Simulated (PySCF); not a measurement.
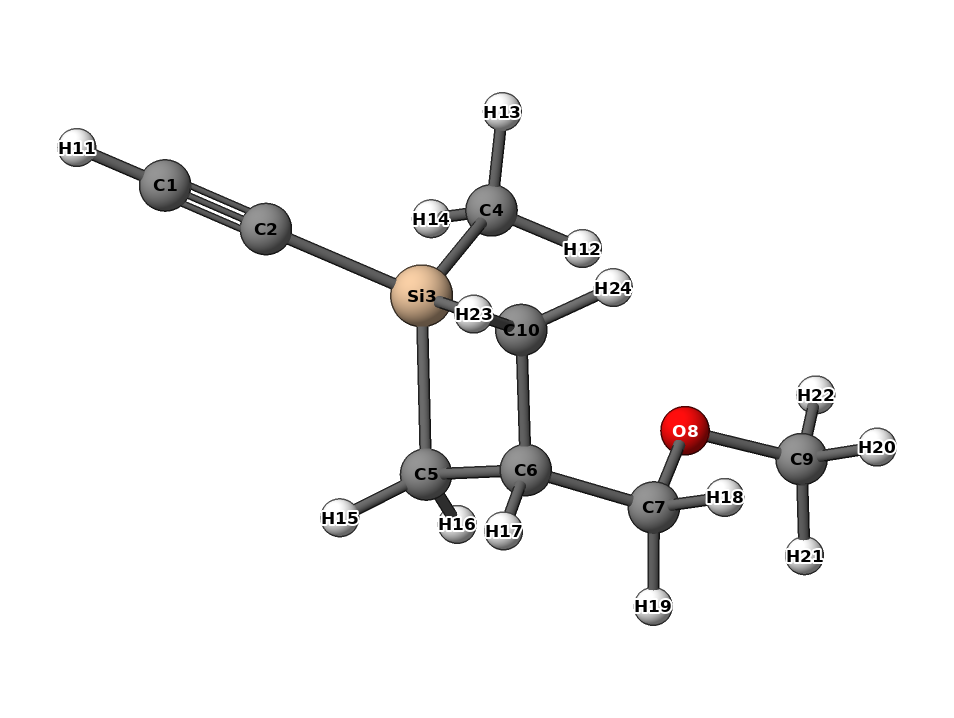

The questions are on IAO charges. The computed structure is the end point of a GFN2-xTB optimisation. No frequency run is at hand to confirm it as a minimum. Method: PBE0/pcSseg-1, gas phase (PySCF 2.14.0).

Question: Which atom carries the highest charge (most positive or least negative)?

Answer: Si3 (1.06 e).

Question: And the lowest?

Answer: C4 (−0.71 e).

List the IAO charges.

```json
{"atom": "C1", "value (e)": "−0.20"}
{"atom": "C2", "value (e)": "−0.32"}
{"atom": "Si3", "value (e)": "1.06"}
{"atom": "C4", "value (e)": "−0.71"}
{"atom": "C5", "value (e)": "−0.55"}
{"atom": "C6", "value (e)": "−0.10"}
{"atom": "C7", "value (e)": "−0.04"}
{"atom": "O8", "value (e)": "−0.39"}
{"atom": "C9", "value (e)": "−0.20"}
{"atom": "C10", "value (e)": "−0.55"}
{"atom": "H11", "value (e)": "0.20"}
{"atom": "H12", "value (e)": "0.17"}
{"atom": "H13", "value (e)": "0.16"}
{"atom": "H14", "value (e)": "0.16"}
{"atom": "H15", "value (e)": "0.15"}
{"atom": "H16", "value (e)": "0.14"}
{"atom": "H17", "value (e)": "0.13"}
{"atom": "H18", "value (e)": "0.11"}
{"atom": "H19", "value (e)": "0.11"}
{"atom": "H20", "value (e)": "0.12"}
{"atom": "H21", "value (e)": "0.12"}
{"atom": "H22", "value (e)": "0.15"}
{"atom": "H23", "value (e)": "0.15"}
{"atom": "H24", "value (e)": "0.14"}
```

The geometry is semi-empirical. Around Si such bond lengths and angles can be off by a tenth of an ångström or more and by several degrees, and values that hang on the shape move with them.

Cost: the PBE0/pcSseg-1 NMR shielding run behind this (24 atoms in its input) took 1.8 min on one thread of Intel Xeon at 2.7 GHz, with a peak memory of 1.2 GiB. The host was shared with other jobs, which can slow a run.
